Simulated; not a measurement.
## Geometry relaxation of GaH3ClF

GaH3ClF, computed with RKS PBE-D4/def2-SVP.

The input holds or restrains some coordinates. It belongs to a series of runs on one base structure; here: pulled along the bonds that form and break, towards end A.

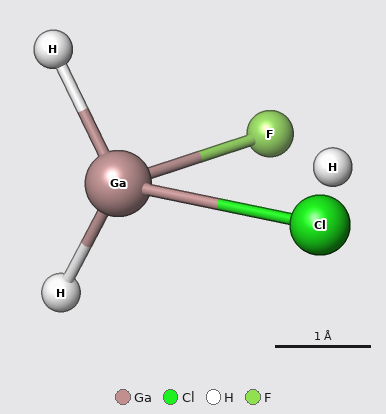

*The structure as given in the input (ball-and-stick view, seen at a tilt). Sticks mark near contacts.*

Bond lengths as drawn: Cl–Ga 2.59 Å, F–Ga 2.00 Å and Ga–H 1.57 Å.

## Summary

| quantity | value |
| --- | --- |
| outcome | converged under the restraints of the input |
| total energy | −67639.0127 eV |
| mean-field energy | −67638.9148 eV |
| largest force (length of the vector) at the end, held atoms and coordinates included | 0.556 eV/Å |
| hardware | 1 thread of Arm Neoverse V1, 24 GiB of memory available, shared host |
| wall time | 24 s |
| peak memory | 0.14 GiB |

## Input file
```yaml
crystal:
  periodic: [false, false, false]
  atoms:
    - { symbol: Ga, position_ang: [0.0, 0.0, 0.0] }
    - { symbol: Cl, position_ang: [0.0, 0.0, 2.59] }
    - { symbol: H, position_ang: [1.3596, 0.0, -0.785] }
    - { symbol: H, position_ang: [-1.3596, 0.0, -0.785] }
    - { symbol: F, position_ang: [0.0836, -1.8961, 0.6306] }
    - { symbol: H, position_ang: [0.0624, -1.4154, 1.7691] }
basis:
  gaussian: { orbitals: def2-SVP }
hamiltonian:
  xc: pbe
  dispersion: d4
relax:
  f_tol: 0.15
  max_steps: 25
  restrain:
    - { distance: [0, 4], at: 2.9, k: 30.0 }
    - { distance: [5, 1], at: 2.57, k: 30.0 }
    - { distance: [0, 1], at: 2.24, k: 30.0 }
    - { distance: [5, 4], at: 0.92, k: 30.0 }
```

Launch command:
```bash
dft run input.yaml --threads 1 --pin off --max-ram 2048MiB --backend cpu --events-out ev --progress --plain --runs-dir out
```

## Log
```
The last accepted step is kept in [file] (removed where the run ends without a failure and the disk answers)
Engine: dft, aarch64-unknown-linux-gnu
Functional definition: PBE
  parameter kappa = 0.804
  parameter beta = 0.06672455060314922
  exchange = pbe_x(kappa = kappa, mu = beta*pi^2/3)
  correlation = pbe_c(beta = beta)
872 factors; their error is unknown
mean field evaluation 1: about -67635.9191 eV, gradient 4.2e1 eV
mean field evaluation 2: about -67627.1578 eV, gradient 8.7e1 eV
mean field evaluation 4: about -67638.5451 eV, gradient 3.7e0 eV
mean field evaluation 8: about -67638.5314 eV, gradient 1.0e-1 eV
mean field -67638.53147033 eV, -2485.6701844915 hartree, gradient 3.1e-5 eV, S^2 0.000000; 0 other end points of the search recorded, 0 dependent functions left out
the calculation of the forces begins
reference -67638.53150664 eV, -2485.6701858258 hartree; 30, 30 occupied and 49, 49 virtual orbitals, 872 factors
relax step   1: F+E_penalty+E_count = -67638.63457895 eV  Δ(F+E_penalty+E_count) = +0.000e0 eV  max|allowed force component| = 1.516e0 eV/Å  E_restraint = 28.53217086 eV  max|allowed force component, restraints' pulls added| = 2.788e1 eV/Å  Δτ_max = 0.0000 Å  (24 SCF iters, accepted)
  distance Ga 0 - F 4 = 2.0000 Å
  distance H 5 - Cl 1 = 1.6374 Å
  distance Ga 0 - Cl 1 = 2.5900 Å
  distance H 5 - F 4 = 1.2360 Å
these checks for a lower state are left out or cut short: starts, cluster_reference, orbital_swaps, neighbouring_geometries, increment
872 factors; their error is unknown
mean field evaluation 16: about -67637.8680 eV, gradient 1.6e1 eV
mean field -67638.57431384 eV, -2485.6717589614 hartree, gradient 2.0e-5 eV, S^2 0.000000; 0 other end points of the search recorded, 0 dependent functions left out
[... from here on the field's lines of each further geometry are left out, up to the last ...]
relax step   2: F+E_penalty+E_count = -67638.67575303 eV  Δ(F+E_penalty+E_count) = -4.117e-2 eV  max|allowed force component| = 1.981e0 eV/Å  E_restraint = 12.73354894 eV  max|allowed force component, restraints' pulls added| = 1.897e1 eV/Å  Δτ_max = 0.1957 Å  (32 SCF iters, accepted)
relax step   3: F+E_penalty+E_count = -67638.61760750 eV  Δ(F+E_penalty+E_count) = +5.815e-2 eV  max|allowed force component| = 1.797e0 eV/Å  E_restraint = 3.52334362 eV  max|allowed force component, restraints' pulls added| = 1.014e1 eV/Å  Δτ_max = 0.1947 Å  (28 SCF iters, accepted)
relax step   4: F+E_penalty+E_count = -67638.66179624 eV  Δ(F+E_penalty+E_count) = -4.419e-2 eV  max|allowed force component| = 2.021e0 eV/Å  E_restraint = 0.17393955 eV  max|allowed force component, restraints' pulls added| = 3.433e0 eV/Å  Δτ_max = 0.1947 Å  (27 SCF iters, accepted)
relax step   5: F+E_penalty+E_count = -67638.98115206 eV  Δ(F+E_penalty+E_count) = -3.194e-1 eV  max|allowed force component| = 9.694e-1 eV/Å  E_restraint = 0.01157924 eV  max|allowed force component, restraints' pulls added| = 1.193e0 eV/Å  Δτ_max = 0.1947 Å  (27 SCF iters, accepted)
relax step   6: F+E_penalty+E_count = -67638.98621433 eV  Δ(F+E_penalty+E_count) = -5.062e-3 eV  max|allowed force component| = 1.329e0 eV/Å  E_restraint = 0.00825071 eV  max|allowed force component, restraints' pulls added| = 1.490e0 eV/Å  Δτ_max = 0.0597 Å  (24 SCF iters, accepted)
relax step   7: F+E_penalty+E_count = -67638.95250877 eV  Δ(F+E_penalty+E_count) = +3.371e-2 eV  max|allowed force component| = 1.422e0 eV/Å  E_restraint = 0.05654626 eV  max|allowed force component, restraints' pulls added| = 2.937e0 eV/Å  Δτ_max = 0.1687 Å  (29 SCF iters, rejected (line search))
relax step   8: F+E_penalty+E_count = -67639.00822914 eV  Δ(F+E_penalty+E_count) = -2.201e-2 eV  max|allowed force component| = 6.685e-1 eV/Å  E_restraint = 0.00543957 eV  max|allowed force component, restraints' pulls added| = 3.125e-1 eV/Å  Δτ_max = 0.0844 Å  (27 SCF iters, accepted)
relax step   9: F+E_penalty+E_count = -67639.01055416 eV  Δ(F+E_penalty+E_count) = -2.325e-3 eV  max|allowed force component| = 6.321e-1 eV/Å  E_restraint = 0.00583394 eV  max|allowed force component, restraints' pulls added| = 2.281e-1 eV/Å  Δτ_max = 0.0480 Å  (23 SCF iters, accepted)
the calculation of the forces begins
reference -67638.91480702 eV, -2485.6842718549 hartree; 30, 30 occupied and 49, 49 virtual orbitals, 872 factors
relax step  10: F+E_penalty+E_count = -67639.01265347 eV  Δ(F+E_penalty+E_count) = -2.099e-3 eV  max|allowed force component| = 5.015e-1 eV/Å  E_restraint = 0.00707023 eV  max|allowed force component, restraints' pulls added| = 4.634e-3 eV/Å  Δτ_max = 0.0258 Å  (23 SCF iters, accepted)
```

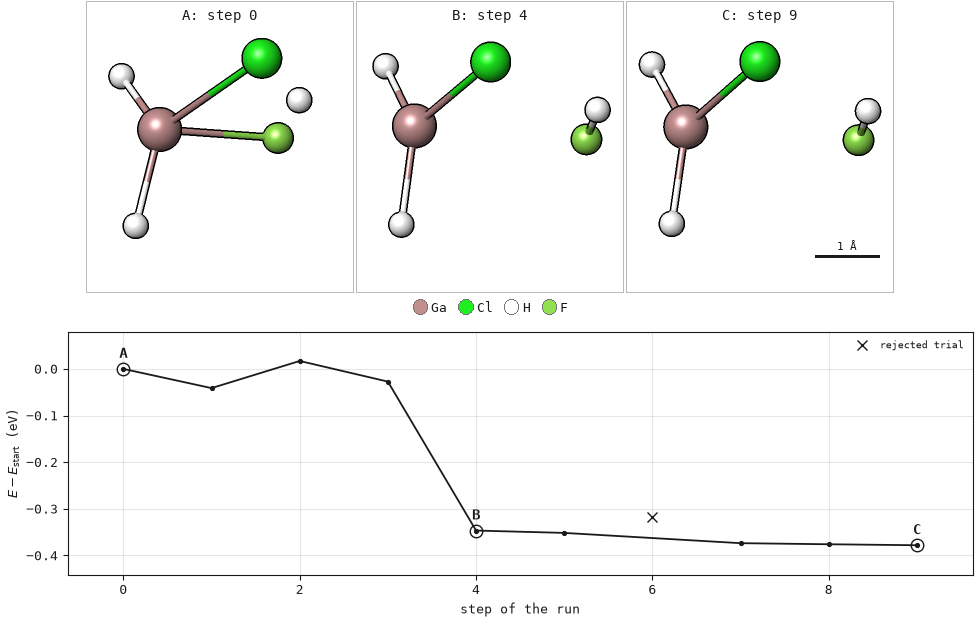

*Frames of the restrained relaxation (ball-and-stick view, seen at a tilt) above the curves, on which the letters mark them (the first geometry is step 0 here and step 1 in the log).*

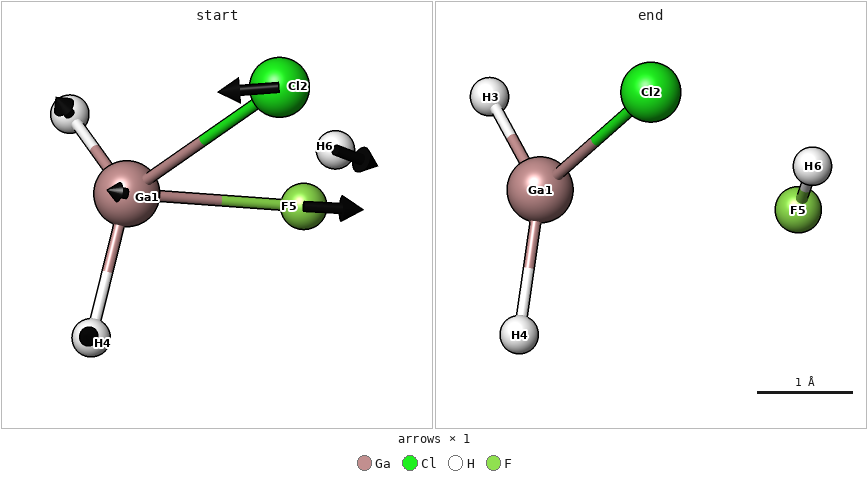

*Before (left) and after (right) the restrained relaxation, at one scale (ball-and-stick view, seen at a tilt). The black arrows give the displacements, at true length.*

The atom that moves furthest after the best rigid fit is Cl2 (0.66 Å). Largest moves by element: Cl 0.66 Å, F 0.65 Å, H 0.61 Å, Ga 0.24 Å. Distances before and after: Ga1–F5 2.000 → 2.888 Å, Ga1–Cl2 2.590 → 2.231 Å, F5–H6 1.236 → 0.935 Å, Ga1–H3 1.570 → 1.566 Å. New bonds form: F5–H6 (1.24 → 0.93 Å). Bonds break: Ga1–F5 (2.00 → 2.89 Å). Among the angles that change: H3–Ga1–H4 120.0° → 133.5°, Cl2–Ga1–H3 120.0° → 113.1°. The energy falls by 0.378 eV in 9 geometry steps. Largest force component: 1.5 eV/Å at the start, 0.5 eV/Å at the end. The line search rejected the trial step at point 6 (counted from 0) and went back. (Atoms are counted from 1 in the order of the input.)

```
  distance Ga 0 - F 4 = 2.8882 Å
  distance H 5 - Cl 1 = 2.5646 Å
  distance Ga 0 - Cl 1 = 2.2308 Å
  distance H 5 - F 4 = 0.9347 Å
872 factors; their error is unknown
mean field -67638.91477120 eV, -2485.6842705384 hartree, gradient 3.6e-5 eV, S^2 0.000000; 1 other end points of the search recorded, 0 dependent functions left out
the calculation of the forces begins
reference -67638.91480702 eV, -2485.6842718549 hartree; 30, 30 occupied and 49, 49 virtual orbitals, 872 factors
Total energy: -67639.01268929 eV, -2485.6878689621 hartree
Atom 0 at     0.001011     0.250311    -0.034908 Å, force     0.007283    -0.311742     0.382181 eV/Å
Atom 1 at     0.004146     0.467727     2.185262 Å, force     0.001317    -0.184259    -0.302602 eV/Å
Atom 2 at     1.436011     0.304253    -0.658545 Å, force    -0.001053    -0.002059     0.000324 eV/Å
Atom 3 at    -1.439399     0.205595    -0.647268 Å, force     0.004121     0.001413     0.002915 eV/Å
Atom 4 at     0.078895    -2.489593     0.875228 Å, force    -0.002881     0.130691    -0.501519 eV/Å
Atom 5 at     0.065336    -2.049792     1.699931 Å, force    -0.008788     0.365956     0.418702 eV/Å
Dipole moment:    -0.003609     0.050841    -0.146899 e Å
```

## Trajectory as extended XYZ (Å, eV, eV/Å), 10 frames, from step=1 to step=10
```
6
Properties=species:S:1:pos:R:3:forces:R:3 step=1 energy=-67638.63458
Ga    0.0000    0.0000    0.0000    0.0799  -1.1275  -0.0672
Cl    0.0000    0.0000    2.5900    0.0199  -0.3377  -1.2366
H     1.3596    0.0000   -0.7850    0.3243   0.5363   0.4146
H    -1.3596    0.0000   -0.7850   -0.3321   0.4389   0.4598
F     0.0836   -1.8961    0.6306   -0.0901   0.4946   1.5160
H     0.0624   -1.4154    1.7691   -0.0019  -0.0046  -1.0865
6
Properties=species:S:1:pos:R:3:forces:R:3 step=2 energy=-67638.67575
Ga   -0.0046    0.1393    0.0458    0.1353  -1.4198   0.4399
Cl   -0.0070    0.1598    2.5628    0.0144  -0.1859  -1.7939
H     1.3597    0.0093   -0.7766    0.0319   0.4914   0.5741
H    -1.3612    0.0080   -0.7767   -0.1105   0.4204   0.5591
F     0.0895   -2.0483    0.7014   -0.1028   1.4531   1.9809
H     0.0696   -1.5796    1.6630    0.0317  -0.7592  -1.7600
6
Properties=species:S:1:pos:R:3:forces:R:3 step=3 energy=-67638.61761
Ga   -0.0093    0.2869    0.0965    0.1473  -1.5376   0.2117
Cl   -0.0134    0.3110    2.5078    0.0081  -0.0006  -1.7970
H     1.3555    0.0166   -0.7648   -0.2509   0.5978   0.7421
H    -1.3589    0.0145   -0.7658    0.1353   0.5389   0.6950
F     0.0949   -2.1847    0.7658   -0.0091  -0.3946  -1.5668
H     0.0773   -1.7557    1.5803   -0.0307   0.7962   1.7151
6
Properties=species:S:1:pos:R:3:forces:R:3 step=4 energy=-67638.66180
Ga   -0.0107    0.3805    0.1182    0.0932  -1.5083  -0.3356
Cl   -0.0190    0.4630    2.3863    0.0115  -0.0108  -0.9926
H     1.3459    0.0595   -0.7207   -0.1935   0.5915   0.6271
H    -1.3550    0.0544   -0.7241    0.1172   0.5513   0.5932
F     0.1003   -2.3497    0.7813    0.0084  -0.6699  -1.9133
H     0.0845   -1.9193    1.5788   -0.0368   1.0462   2.0212
6
Properties=species:S:1:pos:R:3:forces:R:3 step=5 energy=-67638.98115
Ga   -0.0087    0.2995   -0.0073   -0.0198  -0.6239   0.1374
Cl   -0.0161    0.4811    2.2100    0.0101  -0.1025  -0.3086
H     1.4256    0.2264   -0.6600   -0.1048   0.1412   0.1067
H    -1.4426    0.2041   -0.6657    0.1396   0.1314   0.1260
F     0.0932   -2.4671    0.8575   -0.0161  -0.1280  -0.9694
H     0.0946   -2.0556    1.6852   -0.0090   0.5818   0.9079
6
Properties=species:S:1:pos:R:3:forces:R:3 step=6 energy=-67638.98621
Ga   -0.0066    0.2434   -0.0089   -0.0594  -0.2653   0.1792
Cl   -0.0213    0.5042    2.1988    0.0249  -0.2276  -0.2733
H     1.4300    0.2457   -0.6383   -0.0211   0.0059   0.0382
H    -1.4447    0.2217   -0.6452    0.0791  -0.0021   0.0559
F     0.0806   -2.5105    0.8707   -0.0464  -0.3653  -1.3288
H     0.1079   -2.0160    1.6426    0.0229   0.8544   1.3287
6
Properties=species:S:1:pos:R:3:forces:R:3 step=7 energy=-67638.95251 accepted=F
Ga   -0.0106    0.2877   -0.0203    0.1225  -0.5647   0.2865
Cl    0.0186    0.4731    2.2023   -0.0661  -0.1351  -0.3333
H     1.4195    0.2357   -0.6701   -0.0646   0.1260   0.0474
H    -1.4495    0.2164   -0.6494    0.0423   0.0804   0.0770
F     0.2118   -2.4681    0.8527   -0.5679   1.0094   1.3442
H    -0.0438   -2.0563    1.7045    0.5338  -0.5160  -1.4217
6
Properties=species:S:1:pos:R:3:forces:R:3 step=8 energy=-67639.00823
Ga   -0.0015    0.2520   -0.0290    0.0008  -0.3212   0.3346
Cl   -0.0086    0.4745    2.1888    0.0084  -0.1860  -0.2967
H     1.4313    0.2695   -0.6623   -0.0113   0.0175   0.0210
H    -1.4452    0.2282   -0.6406    0.0271  -0.0021   0.0091
F     0.1257   -2.4894    0.8740    0.0060   0.0441  -0.6685
H     0.0443   -2.0464    1.6889   -0.0310   0.4477   0.6006
6
Properties=species:S:1:pos:R:3:forces:R:3 step=9 energy=-67639.01055
Ga    0.0067    0.2507   -0.0333   -0.0028  -0.3138   0.3705
Cl    0.0134    0.4717    2.1856   -0.0024  -0.1850  -0.2964
H     1.4381    0.3171   -0.6638   -0.0001  -0.0013   0.0019
H    -1.4368    0.1875   -0.6379    0.0111   0.0059   0.0005
F     0.0844   -2.4900    0.8747    0.0103   0.0621  -0.6321
H     0.0401   -2.0485    1.6943   -0.0161   0.4321   0.5556
6
Properties=species:S:1:pos:R:3:forces:R:3 step=10 energy=-67639.01265
Ga    0.0010    0.2503   -0.0349    0.0073  -0.3117   0.3822
Cl    0.0041    0.4677    2.1853    0.0013  -0.1843  -0.3026
H     1.4360    0.3043   -0.6585   -0.0011  -0.0021   0.0003
H    -1.4394    0.2056   -0.6473    0.0041   0.0014   0.0029
F     0.0789   -2.4896    0.8752   -0.0029   0.1307  -0.5015
H     0.0653   -2.0498    1.6999   -0.0088   0.3660   0.4187
```
